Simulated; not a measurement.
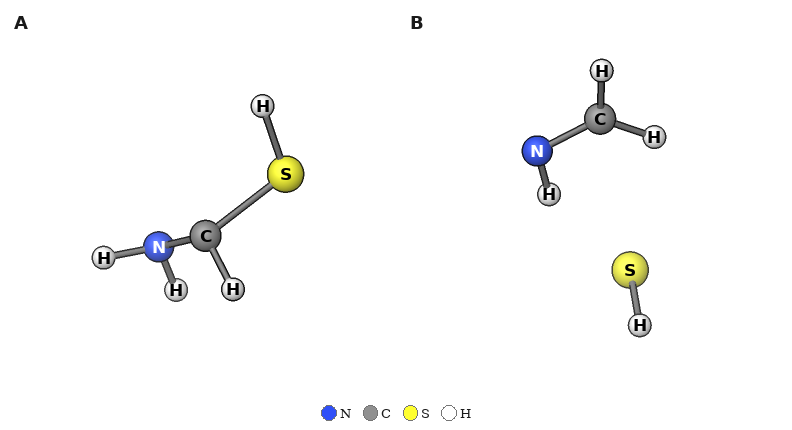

2 stationary structures of one formula. The species has charge −1 and is a spin singlet. Geometries: PBE0-D4/def2-TZVPD. Electronic energies: ωB97M-V/def2-TZVPPD, without zero-point energy. No frequency run is at hand to confirm each as a minimum. Each is one conformer, not always the lowest.

Rank them by energy, lowest first.

B is lowest (C1); A lies 1.915 eV above it (C1).

Give E(B) − E(A) in eV at these levels too: r2SCAN-D4/def2-TZVPPD; PBE-D4/def2-TZVPPD; ωB97M-V/def2-TZVPPD; RHF-CCSD(T) (frozen core)/def2-TZVPPD; B3LYP-D4/def2-TZVPPD; PBE0-D4/def2-TZVPPD; PBE0-D4/def2-TZVPD.

```json
{"level": "r2SCAN-D4/def2-TZVPPD", "E(B) − E(A) (eV)": "−1.861"}
{"level": "PBE-D4/def2-TZVPPD", "E(B) − E(A) (eV)": "−1.764"}
{"level": "ωB97M-V/def2-TZVPPD", "E(B) − E(A) (eV)": "−1.915"}
{"level": "RHF-CCSD(T) (frozen core)/def2-TZVPPD", "E(B) − E(A) (eV)": "−2.020"}
{"level": "B3LYP-D4/def2-TZVPPD", "E(B) − E(A) (eV)": "−1.986"}
{"level": "PBE0-D4/def2-TZVPPD", "E(B) − E(A) (eV)": "−1.783"}
{"level": "PBE0-D4/def2-TZVPD", "E(B) − E(A) (eV)": "−1.795"}
```

Cost: 14 timed runs behind this (inputs of 7 atoms) needed 1.9 to 59 s of wall time each (median 4.5 s), on 2 threads of Arm Neoverse V1. Of these: PBE-D4/def2-TZVPPD (2 runs), 1.9 to 2.4 s each; CCSD(T)/def2-TZVPPD (2 runs), 53 to 59 s each. The times give a sense of scale, and aren't a controlled comparison. The hosts were shared with other jobs. The program was a development build.
